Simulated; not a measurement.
## Run report: C, single-point calculation

- system: C (slab, 2 atoms in the cell)
- method: DFT, PBEsol, plane waves, PAW, spin-polarised

Figures and captions count atoms from 1; the log counts them from 0 in places.

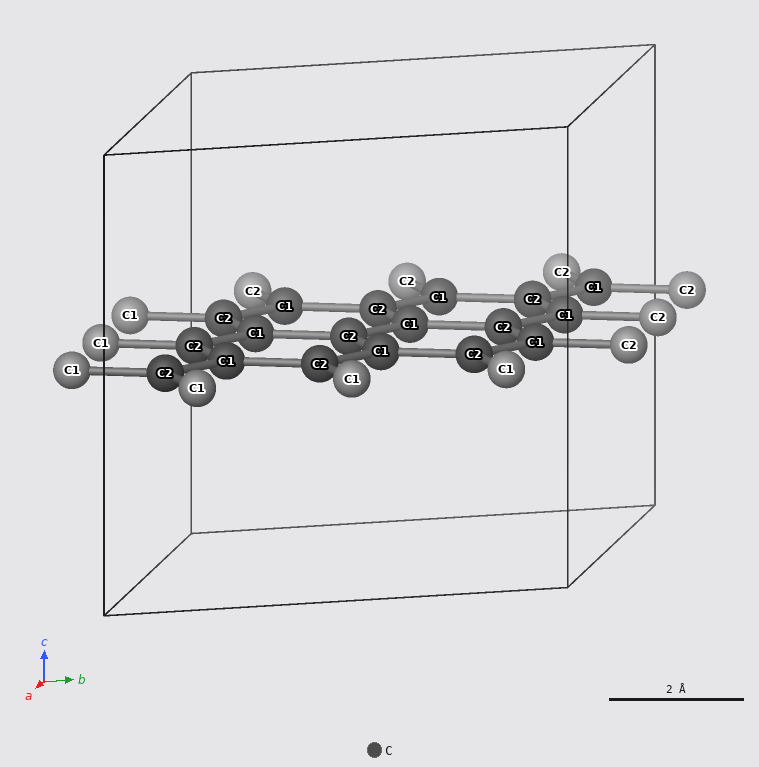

Figure 1. The structure (ball-and-stick view of the 3 × 3 repeat of the cell, with the vacuum cut short, seen slightly off an axis; neighbours outside the cell are drawn fainter; atoms are numbered from 1 in the order of the input). An atom can appear more than once, as a periodic image. Near neighbours in the periodic cell (some may lie outside the picture): C has 3 C at 1.42 Å.

Summary

| quantity | value |
| --- | --- |
| outcome | converged |
| electrons treated | 8 |
| free energy | −493.3730 eV |
| Fermi energy | −4.308 eV |
| gap on the k-point mesh | none (metallic) |
| net moment of the cell | 0.00 μB |
| integrated absolute moment | 0.00 μB |
| largest force (length of the vector) | under 0.001 eV/Å |
| hardware | 4 threads of Arm Neoverse V2, 24 GiB of memory available, shared host |
| wall time | 3.2 s (CPU time 11 s) |
| peak memory | 0.66 GiB |

Remarks

Settings chosen away from the usual ones: basis.ecutrho_ratio set to 12; magnetization set to {"spin_polarized": true}. The program warns: some starting moments were not kept.

Input file
```yaml
crystal:
  lattice:
    - [2.4588430831, 0.0, 0.0]
    - [-1.2294215416, 2.1294205739, 0.0]
    - [0.0, 0.0, 23.8]
  atoms:
    - { symbol: C, position: [0.3333333333, 0.6666666667, 0.3781512605], spin: 3.0 }
    - { symbol: C, position: [0.6666666667, 0.3333333333, 0.3781512605], spin: 3.0 }
  periodic: [true, true, false]
basis:
  ecutwfc: 420
  ecutrho_ratio: 12
kpoints:
  mp_grid: { grid: [18, 18, 1] }
hamiltonian:
  xc: pbesol
scf:
  occupations: { method: gaussian, width: 0.1 }
output:
  forces: true
  eigenvalues: true
  stress: true
magnetization:
  spin_polarized: true
```

Command:
```bash
dft run input.yaml --threads 4 --pin off --max-ram 11264MiB --backend cpu --events-out ev --progress --plain --runs-dir out
```

What the program printed
```
Engine: dft, aarch64-unknown-linux-gnu
Pseudopotentials: kind: paw
Pseudopotential: C, paw, valence charge 4, recommended cutoff 420 eV (normal), C.paw
Functional definition: PBEsol
  exchange = pbesol_x
  correlation = pbesol_c
Crystal: 2 atoms, lattice volume = 124.615 Å³
Basis set: ecut = 420 eV, 2353 PW (Γ), exchange–correlation on 60×60×576 points (8 copies of the dense FFT grid, shifted against one another)
Bands: 11, of which v1, the nominal top of the filled ones, is band 4 counted from 1 (3 counted from 0)
Symmetry: 24 space group operations
Space group: P6/mmm (ITA 191), of the structure as read, at distance tolerance 5.0e-5 Å
Magnetic group: BNS 191.233 (UNI 1463), of the structure as read, at distance tolerance 5.0e-5 Å
k-points: 37 of 324
Non-local potential: C, projectors of the file, l = 0: 2, l = 1: 2, l = 2: 1
PAW form: soft (Blöchl's): semilocal exchange-correlation on the pseudo side does not see the compensation charge
PAW frozen core: C, regenerated for the run's functional, and the local potential with it (the file was generated under x = pbe(κ = 0.804, μ = 0.2195149727645171), c = pbe(β = 0.06672455060314922))
PAW one-centre angular grid: C, 110 points (default); XC on 64 Gauss nodes
Initial density: superposition of atomic densities (neutral atoms: chi_scale 0, normalization atom)
Starting moments: Σ|m| = 6 μB on 2 of 2 sites
Initial wavefunctions: pseudopotential atomic-orbital guess
Functional: x = pbesol(κ = 0.804, μ = 0.12345679012345678), c = pbesol(β = 0.046)
SCF iter   1: F=—  HF=-486.528731 eV  |F-HF|=—  |Δ(HF+E_count)|=         —  Δρ=9.77e-2 (↑7.24e-2 ↓9.77e-2)  dr2=2.73e0  dr2_m=7.76e0  M=0.569 μB ∫|m|=0.580 μB  β_m=0.30  ethr=3.10e-3  ⟨swp⟩=9.6  Hψ=7595  notcnv=0
preconditioner: auto → LDOS  [metal: Δε(μ)=0.070 eV  Ē_g=19.566 eV  σ=0.100 eV  W_gap=0.36  n_scr=12 (ndim 8)  ℏωp=9.2 eV  f_vac=0.800  D(μ)=0.64/eV (n_scr^D=6)]
spin=Collinear: LDOS preconditioning applied to the charge; magnetization (m = ρ↑ − ρ↓) channel mixes plain (no charge-response kernel on spin).
SCF iter   2: F=—  HF=-489.900273 eV  |F-HF|=—  |Δ(HF+E_count)|=    3.37e0  Δρ=7.10e-2 (↑5.40e-2 ↓7.10e-2)  dr2=1.29e0  dr2_m=4.24e0  M=0.304 μB ∫|m|=0.319 μB  β_m=0.30  ethr=3.10e-3  ⟨swp⟩=3.2  Hψ=2208  notcnv=0  defer=104
SCF iter   3: F=—  HF=-491.380628 eV  |F-HF|=—  |Δ(HF+E_count)|=    1.48e0  Δρ=4.48e-2 (↑4.44e-2 ↓4.48e-2)  dr2=3.30e-2  dr2_m=2.25e0  M=0.120 μB ∫|m|=0.151 μB  β_m=0.30  ethr=3.10e-3  ⟨swp⟩=5.1  Hψ=2581  notcnv=0  defer=136
SCF iter   4: F=—  HF=-492.382610 eV  |F-HF|=—  |Δ(HF+E_count)|=    1.00e0  Δρ=3.20e-2 (↑3.19e-2 ↓3.20e-2)  dr2=1.04e-2  dr2_m=1.16e0  M=0.068 μB ∫|m|=0.094 μB  β_m=0.30  ethr=4.13e-4  ⟨swp⟩=3.3  Hψ=1963  notcnv=0  defer=131
SCF iter   5: F=—  HF=-492.888160 eV  |F-HF|=—  |Δ(HF+E_count)|=   5.06e-1  Δρ=2.32e-2 (↑2.30e-2 ↓2.32e-2)  dr2=1.66e-4  dr2_m=6.10e-1  M=0.012 μB ∫|m|=0.046 μB  β_m=0.30  ethr=1.30e-4  ⟨swp⟩=3.2  Hψ=1462  notcnv=0  defer=128
SCF iter   6: F=—  HF=-493.134683 eV  |F-HF|=—  |Δ(HF+E_count)|=   2.47e-1  Δρ=1.63e-2 (↑1.63e-2 ↓1.63e-2)  dr2=3.15e-5  dr2_m=3.02e-1  M=0.012 μB ∫|m|=0.036 μB  β_m=0.30  ethr=2.08e-6  ⟨swp⟩=3.6  Hψ=1384  notcnv=0  defer=128
SCF iter   7: F=—  HF=-493.255513 eV  |F-HF|=—  |Δ(HF+E_count)|=   1.21e-1  Δρ=1.15e-2 (↑1.14e-2 ↓1.15e-2)  dr2=5.36e-6  dr2_m=1.50e-1  M=0.012 μB ∫|m|=0.029 μB  β_m=0.30  ethr=3.94e-7  ⟨swp⟩=3.9  Hψ=1545  notcnv=0  defer=128
Mixer restart at iter 7: flushing history
spin-set hold released at iteration 7 (site moments contracting): the magnetisation degrees of freedom join the quasi-Newton model from the next iteration; the mixer history was flushed
SCF iter   8: F=—  HF=-493.314657 eV  |F-HF|=—  |Δ(HF+E_count)|=   5.91e-2  Δρ=8.08e-3 (↑8.07e-3 ↓8.08e-3)  dr2=1.69e-6  dr2_m=7.44e-2  M=0.012 μB ∫|m|=0.024 μB  β_m=0.65  ethr=6.71e-8  ⟨swp⟩=4.0  Hψ=1492  notcnv=0  defer=127
SCF iter   9: F=—  HF=-493.372953 eV  |F-HF|=—  |Δ(HF+E_count)|=   5.83e-2  Δρ=2.62e-4 (↑2.62e-4 ↓2.61e-4)  dr2=7.74e-9  dr2_m=7.82e-5  M=0.001 μB ∫|m|=0.003 μB  β_m=0.82  ethr=2.12e-8  ⟨swp⟩=5.7  Hψ=2008  notcnv=0  defer=127
SCF iter  10: F=—  HF=-493.373035 eV  |F-HF|=—  |Δ(HF+E_count)|=   8.20e-5  Δρ=6.89e-5 (↑6.89e-5 ↓6.86e-5)  dr2=3.24e-10  dr2_m=5.40e-6  M=0.000 μB ∫|m|=0.001 μB  β_m=0.91  ethr=9.68e-11  ⟨swp⟩=6.0  Hψ=2022  notcnv=0  defer=127
SCF iter  11: F=—  HF=-493.373042 eV  |F-HF|=—  |Δ(HF+E_count)|=   7.43e-6  Δρ=2.54e-6 (↑2.47e-6 ↓2.54e-6)  dr2=2.53e-10  dr2_m=7.10e-9  M=-0.000 μB ∫|m|=0.000 μB  β_m=0.96  ethr=4.05e-12  ⟨swp⟩=17.5  Hψ=8530  notcnv=0
SCF iter  12: F=—  HF=-493.373042 eV  |F-HF|=—  |Δ(HF+E_count)|=   8.77e-9  Δρ=2.99e-7 (↑1.80e-7 ↓2.99e-7)  dr2=6.03e-11  dr2_m=5.66e-11  M=0.000 μB ∫|m|=0.000 μB  β_m=0.92  ethr=3.16e-12  ⟨swp⟩=5.6  Hψ=3393  notcnv=0
SCF iter  13: F=-493.373042 eV  HF=-493.373042 eV  |F-HF|=1.15e-11  |Δ(HF+E_count)|=  1.84e-10  Δρ=7.02e-8 (↑7.02e-8 ↓5.19e-8)  dr2=1.22e-12  dr2_m=4.09e-12  M=0.000 μB ∫|m|=0.000 μB  ethr=1.00e-12  ⟨swp⟩=3.4  Hψ=2694  notcnv=0
SCF 1 converged in 13 iterations: F = -493.373042 eV  dr2 = 1.22e-12
  greatest PAW one-centre occupation: 0.672 electrons in one spin orbital (limit 2), on the C atom at site 1 (counted from 0), in its partial waves of l = 0
```

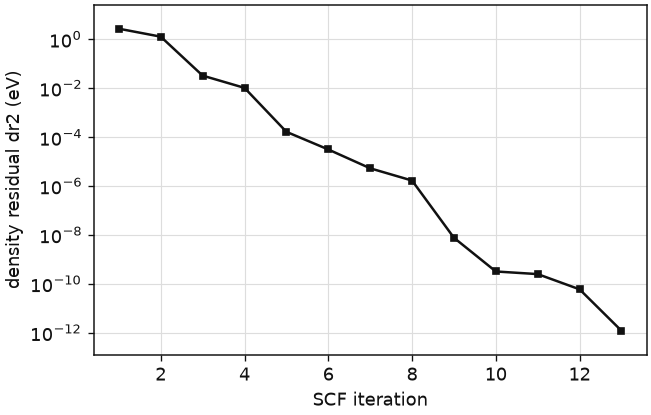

Figure 2. Convergence of the self-consistent field: density residual dr2 against the SCF iteration. The residual falls at every step.

```
WARN: the starting moments were not kept: the SCF closed with an absolute magnetisation of 9.2e-7 μB, where they sum to 6 μB in size (2 sites). That is at most 0.1 of that sum. Measured as dr2_m measures the in/out step, that magnetisation stands 3.0e-13 eV from none, at or under the dr2_threshold of 1.0e-7 eV: it is no larger than a step whose dr2_m would equal this threshold. The system may hold no moment; this SCF shows only that its start led to no more than that. To try another start: raise the starting moments (crystal.atoms[].spin, magnetization.per_species, magnetization.initial_magnetization, or on a non-collinear deck that types none of these the spinor_matrix: blocks that start its atoms; where the total moment is fixed, keep their sum and leave initial_magnetization as it is; typed ones take the place of any that the run laid by itself, positive ones on a crystal's lanthanoids without a Hubbard term where scf.initial_density.shell_occupations: [] is typed) or, if the notice of its spin-set hold's release reads "site moments contracting" or "site moments show no strong build", lengthen the hold (scf.mixing.spin_hold: { on: { confirm: 4 } }). Each may lead to a state that holds a moment. A second SCF, from the converged charge density, with the starting moments and any scf.initial_density.shell_occupations laid on it anew, would have followed, and was not run: the deck does not ask for one (magnetization.retry_lost_moments is false, the default). To let it run, set magnetization.retry_lost_moments: true and run the deck again, where that key's refused combinations let it; where memory then withholds it, that run's warning says so.
SCF converged after 13 iterations
Magnetization: 0.0000 μB (4.0000 up, 4.0000 down)
Absolute magnetization: 0.0000 μB (∫|ρ↑−ρ↓|, with the PAW one-centre terms)
Spin contamination: 0.0000 ħ² per cell (⟨S²⟩ above its minimum at these occupations)
Per-site moments (μB) at R_I (Å): [(1.733858531044814e-7, 0.5855906578203345), (1.7338585310448163e-7, 0.5855906578203345)]
Free energy (F): -493.373042 eV
Harris-Foulkes:  -493.373042 eV  (|F-HF|=1.15e-11)
Internal energy: -493.372346 eV  (E = F + TS)
E sigma→0 (E₀):  -493.372694 eV
Entropy (-TS):   -0.000697 eV (-0.348 meV/atom)
Fermi energy:    -4.307591 eV
--- Per-component energies (eV) ---
  E_band       = -107.748422
  E_kinetic    = 181.648028
  E_local      = -6177.030926  (includes V_loc(G=0)·N_el)
  E_nonlocal   = 54.834512
  E_hartree    = 2982.465188
  E_xc         = -95.138712
  E_vxc        = -118.221179  (∫ρ·V_xc dr)
  E_paw        = -190.966437  (= ΣΔE_a)
  E_vpaw       = -13.909276  (= ΣTr[D̂ρ^β])
  E_aug_tail   = 0.000000  (compensation charges beyond the density's cutoff)
  E_ewald      = 2750.773799
  E_core_change = 0.042201  (= ΣΔE_core)
  E_smearing   = -0.000697  (= −TS)
  E_closure    = 0.000000  (closes the sum)
  Σ components = -493.373042   (vs F -493.373042, Δ=0.00e0)
--- Forces (eV/Å), atoms counted from 1 ---
  atom   1  C     -0.00000000    -0.00000000     0.00000000
  atom   2  C      0.00000000     0.00000000     0.00000000
  max |Σ_I F_I| component: 1.48e-16 eV/Å
--- 2D stress c σ (N/m, compression-positive) ---
       -0.000162       0.000000       0.000000
        0.000000      -0.000162       0.000000
        0.000000       0.000000       0.000000
  P = ½ c Tr σ = -0.0002 N/m
--- Band table (eV; the first three rows and the last of 74) ---
  k-point 0 ↑: bands = ["-23.8603", "-12.0164", "-7.3121", "-7.3121", "-0.9288 (-0.9291°)", "-0.1556 (-0.1753°)", "0.4871", "0.7630", "1.8415", "2.3401", "3.8182"]
  k-point 1 ↑: bands = ["-23.7871", "-11.9283", "-7.6108", "-7.4714", "-0.8295 (-0.8298°)", "-0.0545 (-0.0740°)", "0.5888", "0.8645", "1.9422", "2.4409", "3.9071"]
  k-point 2 ↑: bands = ["-23.5676", "-11.6650", "-8.4317", "-7.8943", "-0.5315 (-0.5318°)", "0.2485 (0.2295°)", "0.8941", "1.1686", "2.2445", "2.7429", "4.0730"]
  k-point 36 ↓: bands = ["-16.8715", "-16.8715", "-14.9806", "-4.3076", "-4.3076", "6.2099", "8.6816", "8.6816", "9.2314", "10.7377", "10.7377"]
  ° read free of the cell's end (the report's vacuum.weakly_bound_levels)
```
